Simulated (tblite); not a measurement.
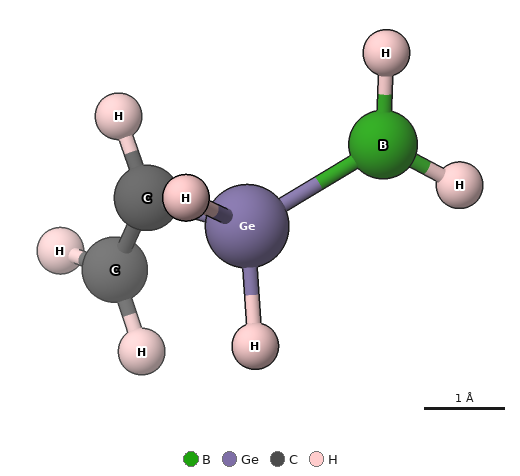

*The input geometry (ball-and-stick view, seen at a tilt). Sticks mark near contacts.*

**Property calculation of C2H7BGe**

System: C2H7BGe.
Method: GFN2-xTB, R-SCC (tblite 0.8.0).

The geometry was optimised with GFN2-xTB.

Input (script.py)
```python
import json
import numpy as np
from tblite.interface import Calculator
from tblite.interface import symbols_to_numbers

symbols = list(map(str, np.loadtxt("start.xyz", skiprows=2, usecols=0, dtype=str, ndmin=1)))
numbers = np.array(symbols_to_numbers(symbols))
positions = np.loadtxt("start.xyz", skiprows=2, usecols=(1, 2, 3), ndmin=2) / 0.5291772

tb = Calculator("GFN2-xTB", numbers, positions, charge=0, uhf=0)
tb.add("bond-orders")
tb.add("molecular-multipoles")
sp = tb.singlepoint()

thr = 0.2
print(f"E(total): {sp.get('energy') * 27.211386:.8f} eV")
eps = np.atleast_2d(sp.get("orbital-energies")) * 27.211386
occ = np.atleast_2d(sp.get("orbital-occupations"))
filled = occ.sum(axis=0) if eps.shape[0] == 1 else occ[0]
homo = np.nonzero(filled > 0.5)[0].max()
print(f"HOMO {eps[0, homo]:.4f} eV")
if homo + 1 < eps.shape[1]:
    print(f"LUMO {eps[0, homo + 1]:.4f} eV, gap {eps[0, homo + 1] - eps[0, homo]:.4f} eV")
mu = sp.get("dipole") * 2.541746
print(f"|mu|: {np.linalg.norm(mu):.4f} D, components " + " ".join(f"{c:.4f}" for c in mu))
q = sp.get("charges")
print("atom     charge    atomic energy/Eh")
for i, (s, e) in enumerate(zip(symbols, sp.get("energies"))):
    print(f"{s:<2}{i + 1:<3} {q[i]:9.4f} {e:14.6f}")
bo = sp.get("bond-orders")
bo = bo[..., 0] if bo.ndim == 3 else bo
print("Wiberg-Mayer bond orders above {}:".format(thr))
for i in range(len(symbols)):
    for k in range(i):
        if bo[i, k] > thr:
            print(f"  {symbols[k]}{k + 1}-{symbols[i]}{i + 1}  {bo[i, k]:.3f}")
print("traceless quadrupole (xx xy yy xz yz zz, e bohr^2):", np.round(sp.get("quadrupole"), 4))
out = {k: np.asarray(sp.get(k)).tolist() for k in ("energy", "gradient", "charges", "dipole", "orbital-energies", "orbital-occupations", "bond-orders", "energies", "quadrupole")}
out.update(symbols=symbols, positions=(positions * 0.529177210903).tolist())
json.dump(out, open("results.json", "w"))
```

File start.xyz
```
11
start geometry
B     -1.432496     1.716679     0.061937
Ge     0.295694     0.845092    -0.448257
C      0.568475    -0.801639     0.582705
C      0.595739    -2.018188     0.067325
H     -2.390092     1.602318    -0.593918
H     -1.525179     2.307084     1.064307
H      1.526810     1.673024    -0.176585
H      0.465357     0.441345    -1.888015
H      0.678905    -0.680660     1.654266
H      0.732847    -2.904699     0.669747
H      0.483950    -2.180357    -0.993502
```

Command:
```bash
python script.py
```

Output
```
------------------------------------------------------------
  cycle        total energy    energy error   density error
------------------------------------------------------------
      1     -10.85588533224  -1.1010830E+01   3.1012499E-01
      2     -10.89478185706  -3.8896525E-02   2.1239243E-01
      3     -10.89405275257   7.2910449E-04   1.1700703E-01
      4     -10.89950719498  -5.4544424E-03   1.0529146E-01
      5     -10.92294611539  -2.3438920E-02   6.0788998E-02
      6     -10.92812861836  -5.1825030E-03   2.7647081E-02
      7     -10.92974821641  -1.6195981E-03   3.3979642E-03
      8     -10.92968324879   6.4967620E-05   7.5590943E-03
      9     -10.92978202278  -9.8773984E-05   5.9834530E-04
     10     -10.92978267618  -6.5340801E-07   3.4957530E-04
     11     -10.92978261288   6.3307985E-08   4.2772250E-04
     12     -10.92978294803  -3.3515374E-07   1.0752600E-05
------------------------------------------------------------

 total:                                   0.004 sec
E(total): -297.41454270 eV
HOMO -10.6487 eV
LUMO -8.0188 eV, gap 2.6299 eV
|mu|: 1.3154 D, components -1.1457 0.0600 0.6436
atom     charge    atomic energy/Eh
B 1      0.2403      -1.173053
Ge2      0.0450      -2.038922
C 3     -0.0757      -2.109331
C 4     -0.0769      -2.142793
H 5     -0.0841      -0.512305
H 6     -0.0833      -0.511957
H 7     -0.0367      -0.477178
H 8     -0.0386      -0.478694
H 9      0.0320      -0.496317
H 10     0.0351      -0.495744
H 11     0.0429      -0.493487
Wiberg-Mayer bond orders above 0.2:
  B1-Ge2  0.858
  Ge2-C3  0.906
  C3-C4  1.981
  B1-H5  0.988
  B1-H6  0.987
  Ge2-H7  0.864
  Ge2-H8  0.871
  C3-H9  0.959
  C4-H10  0.969
  C4-H11  0.972
traceless quadrupole (xx xy yy xz yz zz, e bohr^2): [-2.3013 -2.1048  2.4333  2.1872  0.2747 -0.132 ]
```

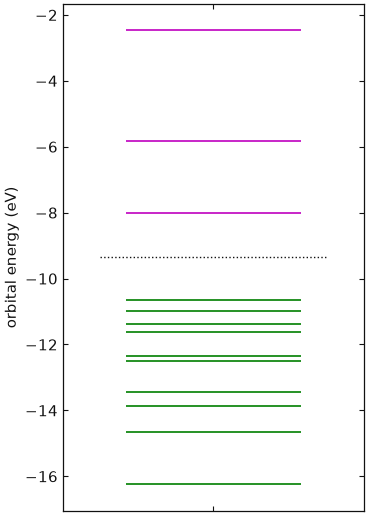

*Orbital energies near the frontier; the dotted line parts filled from empty levels, and levels within 0.02 eV of each other stand side by side.*

Highest filled −10.65 eV, lowest empty −8.02 eV, 2.63 eV apart.

Key numbers

- outcome: converged
- total energy: −10.929783 hartree
- basis functions: 28
- largest force: 0.005 eV/Å
- HOMO: −10.65 eV
- LUMO: −8.02 eV
- dipole moment: 1.32 D
- hardware: 1 thread of Intel Xeon @ 3.00GHz (Skylake/Cascade Lake), 64 GiB of memory available, shared host
- peak memory: 0.11 GiB

Time and hardware: the tblite run behind this (11 atoms in its input) needed 0.14 s on one thread of Intel Xeon Platinum 8275CL (Skylake/Cascade Lake). The machine was shared with other jobs, which can slow a run.
